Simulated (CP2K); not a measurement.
**C3H3N (Z-propargylimine): GFN1-xTB**

What is the vertical ionisation energy of C3H3N (Z-propargylimine) at GFN1-xTB? 

Program for the calculation: CP2K 2026.2.

3 further runs of the same task are left out: 3 that didn't finish.

### Step 1. Starting point

C3H3N has 7 atoms, charge 0, and is taken as a singlet. As SMILES, `[H]/N=C\C#C`. The coordinates come from a PBE0-D4/def2-TZVP relaxation.

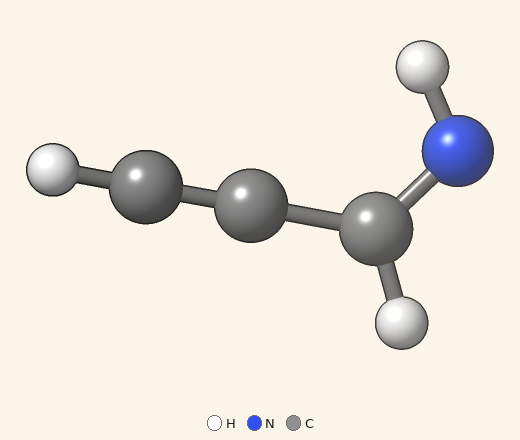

Viewed from a chosen angle; hydrogen white, nitrogen blue, carbon grey.

### Step 2. The energy at GFN1-xTB

The input, run.inp:

```
&FORCE_EVAL
  METHOD QUICKSTEP
  &DFT
    CHARGE 0
    MULTIPLICITY 1
    &QS
      METHOD XTB
      EPS_DEFAULT 1.0E-10
      &XTB
        GFN_TYPE 1
        CHECK_ATOMIC_CHARGES F
      &END XTB
    &END QS
    &POISSON
      PERIODIC NONE
      POISSON_SOLVER ANALYTIC
    &END POISSON
    &SCF
      SCF_GUESS ATOMIC
      EPS_SCF 1.0E-06
      MAX_SCF 30
      &OT ON
        MINIMIZER DIIS
        PRECONDITIONER FULL_ALL
      &END OT
      &OUTER_SCF
        EPS_SCF 1.0E-06
        MAX_SCF 5
      &END OUTER_SCF
    &END SCF
    &PRINT
      &MOMENTS
        PERIODIC F
        REFERENCE COM
        MAX_MOMENT 1
      &END MOMENTS
      &MO_CUBES
        NLUMO 3
        NHOMO -1
        WRITE_CUBE F
      &END MO_CUBES
      &HIRSHFELD OFF
      &END HIRSHFELD
    &END PRINT
  &END DFT
  &SUBSYS
    &CELL
      ABC [angstrom] 14.3 15.4 15.5
      PERIODIC NONE
    &END CELL
    &COORD
      UNIT bohr
      H      0.0812204    -3.6313544     0.5230573
      N      1.0806777    -2.6737357     1.8678998
      C      0.9834324    -0.3123717     1.4631771
      C     -0.3224818     0.9000388    -0.5688454
      C     -1.4142143     1.9368181    -2.2702225
      H      1.9775417     0.9393451     2.7677496
      H     -2.3861572     2.8412599    -3.7827971
    &END COORD
    &TOPOLOGY
      &CENTER_COORDINATES
      &END CENTER_COORDINATES
    &END TOPOLOGY
  &END SUBSYS
&END FORCE_EVAL

&GLOBAL
  PROJECT_NAME run
  RUN_TYPE ENERGY
  PRINT_LEVEL MEDIUM
&END GLOBAL
```

Run with:

```console
OMP_NUM_THREADS=1 cp2k.psmp -i run.inp > run.out 2>&1
```

The log of the run:

```text
CP2K| version string:                                       CP2K version 2026.2
[...]
 GLOBAL| Method name                                                        CP2K
[...]
 GLOBAL| Run type                                                         ENERGY
[...]
                             - Atoms:                                          7
[...]
                             - Spherical basis functions:                     22
[...]
 Number of electrons:                                                         20
[...]
     1 OT DIIS     0.15E+00    0.0     0.13475539       -10.9592693224 -1.10E+01
[...]
    13 OT DIIS     0.15E+00    0.0     0.00000020       -11.0464638098 -3.47E-11
  *** SCF run converged in    13 steps ***
[...]
 TB_DIPOLE| Moment [Debye]         -0.54102834       0.80228162      -0.87531829
 TB_DIPOLE| Derivative [a.u.]       0.00000000       0.00000000       0.00000000
[...]
 ENERGY| Total FORCE_EVAL ( QS ) energy [hartree]            -11.046463809814238
[...]
```

Wall time 0.44 s (1 thread of Arm Neoverse V1, shared host).

### Step 3. The doublet cation

The input, calc.inp:

```
&GLOBAL
  PROJECT calc
  RUN_TYPE ENERGY
  PRINT_LEVEL MEDIUM
&END GLOBAL
&FORCE_EVAL
  METHOD QUICKSTEP
  &DFT
    CHARGE 1
    MULTIPLICITY 2
    UKS T
    ! Quickstep
    &QS
      METHOD XTB
      EPS_DEFAULT 1.0E-10
      &XTB
        GFN_TYPE 1
        CHECK_ATOMIC_CHARGES F
      &END XTB
    &END QS
    &POISSON
      PERIODIC NONE
      POISSON_SOLVER ANALYTIC
    &END POISSON
    &SCF
      SCF_GUESS ATOMIC
      EPS_SCF 1.0E-06
      MAX_SCF 30
      &OT
        MINIMIZER DIIS
        PRECONDITIONER FULL_ALL
      &END OT
      &OUTER_SCF
        EPS_SCF 1.0E-06
        MAX_SCF 5
      &END OUTER_SCF
    &END SCF
    &PRINT
      &MOMENTS
        PERIODIC F
        REFERENCE COM
        MAX_MOMENT 1
      &END MOMENTS
      &MO_CUBES
        NLUMO 3
        NHOMO -1
        WRITE_CUBE F
      &END MO_CUBES
      &HIRSHFELD OFF
      &END HIRSHFELD
    &END PRINT
  &END DFT
  &SUBSYS
    ! vacuum box
    &CELL
      ABC 14.3 15.4 15.5
      PERIODIC NONE
    &END CELL
    &COORD
      UNIT bohr
      H      0.0812204    -3.6313544     0.5230573
      N      1.0806777    -2.6737357     1.8678998
      C      0.9834324    -0.3123717     1.4631771
      C     -0.3224818     0.9000388    -0.5688454
      C     -1.4142143     1.9368181    -2.2702225
      H      1.9775417     0.9393451     2.7677496
      H     -2.3861572     2.8412599    -3.7827971
    &END COORD
    &TOPOLOGY
      &CENTER_COORDINATES
      &END CENTER_COORDINATES
    &END TOPOLOGY
  &END SUBSYS
&END FORCE_EVAL
```

Run with:

```console
OMP_NUM_THREADS=1 cp2k.psmp calc.inp > calc.out
```

The log of the run:

```text
CP2K| version string:                                       CP2K version 2026.2
[...]
 GLOBAL| Method name                                                        CP2K
[...]
 GLOBAL| Run type                                                         ENERGY
[...]
                             - Atoms:                                          7
[...]
                             - Spherical basis functions:                     22
[...]
 Number of electrons:                                                         10
[...]
     1 OT DIIS     0.15E+00    0.0     0.09558651       -10.2820623319 -1.03E+01
[...]
    25 OT DIIS     0.15E+00    0.0     0.00000072       -10.4647286343 -1.39E-10
  *** SCF run converged in    25 steps ***
[...]
 TB_DIPOLE| Moment [Debye]         -0.41373529       0.38242708      -0.64345884
 TB_DIPOLE| Derivative [a.u.]       0.00000000       0.00000000       0.00000000
[...]
 ENERGY| Total FORCE_EVAL ( QS ) energy [hartree]            -10.464728634338345
[...]
```

Run time: 0.7 s. Hardware: 1 thread of Arm Neoverse V1, shared host.

### Step 4. Outcome

Level: GFN1-xTB.

| quantity | value |
| --- | --- |
| singlet C3H3N: total energy | -11.04646 Eh |
| singlet C3H3N: dipole moment (from atomic charges alone) | 1.30 D |
| singlet C3H3N: HOMO energy | -11.95 eV |
| singlet C3H3N: dispersion energy | -4.56 kJ/mol |
| doublet cation: total energy | -10.46473 Eh |
| doublet cation: HOMO energy (highest over α and β) | -19.47 eV |
| doublet cation: dispersion energy | -4.56 kJ/mol |
| vertical ionisation energy (to the doublet cation) | 15.830 eV |

In words: The vertical ionisation energy comes to 15.83 eV (365 kcal/mol). No empirical shift is applied, and without it xTB methods put this difference several eV too high. The dipole (singlet C3H3N) comes from point charges on the atoms alone, without atomic dipoles, so it is partial.
